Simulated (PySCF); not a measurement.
## Frequency calculation, with input and output: C2H2F2

The run: frequency calculation of C2H2F2. Method and program: B3LYP/pcSseg-1 displacements along normal modes, gas phase (PySCF 2.14.0).

The input sets isotopic masses.

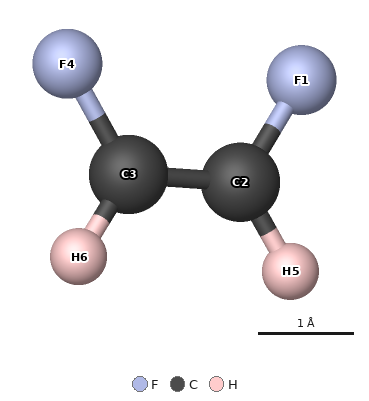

Figure 1. The input geometry (ball-and-stick view, seen at a tilt; atoms are numbered from 1 in the order of the input).

Input file
```
{"job": {"xc": "B3LYP", "basis": "pcSseg-1", "grid": 2, "temperatures": [200, 250], "kind": "vib", "mass_numbers": [19, 12, 12, 19, 2, 1]}, "charge": 0, "multiplicity": 1}
F      1.416706     1.018149    -0.006362
C      0.661396    -0.091623    -0.020782
C     -0.661539    -0.053254    -0.010380
F     -1.350980     1.098326     0.015418
H      1.225616    -1.018118    -0.041960
H     -1.278708    -0.945519    -0.022233
```

The first line tells a small driver script what to run in PySCF; the rest is the geometry in Å.

Command:
```bash
OMP_NUM_THREADS=1 python <driver script> task.json out
```

What the program printed
```
mode    cm-1    km/mol   phi_rrr   E(+)/cm-1  E(-)/cm-1
  1    234.74     2.50      18.7      43.15      41.81
  2    480.07     0.29      -0.9      86.45      86.61
  3    653.51    15.21       0.8     119.61     118.74
  4    763.47    32.08      10.5     137.81     137.06
  5    832.02    14.81      -0.1     153.91     154.67
  6    900.36     7.60      -0.0     162.52     162.52
  7   1045.04    83.76     206.8     195.76     180.87
  8   1178.75   127.30     261.2     221.96     203.14
  9   1348.70    43.18     -25.1     242.57     244.36
 10   1742.89    58.05     315.6     325.57     302.87
 11   2384.90     3.78   -1179.8     389.66     474.41
 12   3217.17     5.11    1953.5     654.63     514.42
```

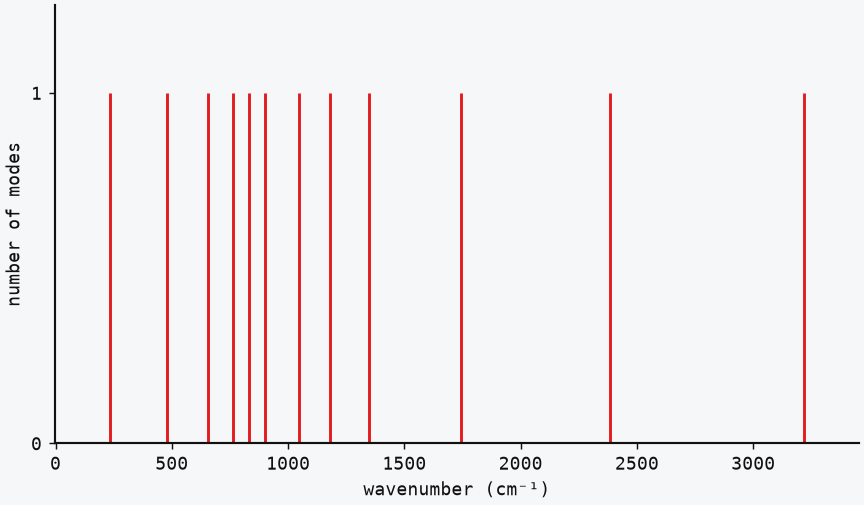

Figure 2. Harmonic vibrational wavenumbers from the force constants; neighbouring modes closer than 14 cm⁻¹ are counted in one stick. 12 modes from 235 to 3217 cm⁻¹, none imaginary.

Results in brief

```json
{"quantity": "outcome", "value": "converged"}
{"quantity": "wavenumbers, lowest and highest", "value": "235 and 3217 cm⁻¹"}
{"quantity": "hardware", "value": "1 CPU thread, shared host"}
{"quantity": "wall time", "value": "79 s"}
{"quantity": "peak memory", "value": "0.44 GiB"}
```

Hardware: one thread of Intel Xeon 6975P-C. The machine was shared with other jobs.
